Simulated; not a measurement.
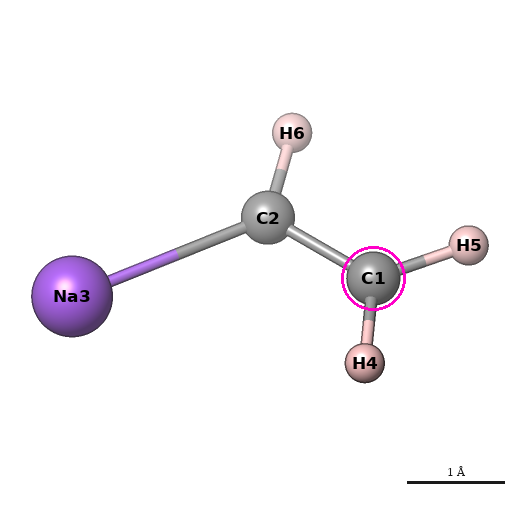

Simulated data, not a measurement (program: the program).

Orthographic view. Atoms fade into the background with distance from the viewer. Geometry: atoms displaced at random (about 0.015 Å) from a stationary point of GFN2-xTB.

Question: Name the neighbours of the circled atom.

Answer: The circled atom is C1; it is bonded to C2, H4, H5.

Question: Which atom is farthest from the viewer?

Answer: H6, 0.9 Å behind the mean position.

Question: Which atom is nearest the viewer?

Answer: H4, 0.8 Å in front of the mean position.

Question: Which two atoms are farthest apart in space?

Answer: Na3 and H5, 4.17 Å.

The CCSD(T)/def2-TZVPP run behind this (6 atoms in its input) took 39 s on 4 threads (processor not recorded). The program was a development build.
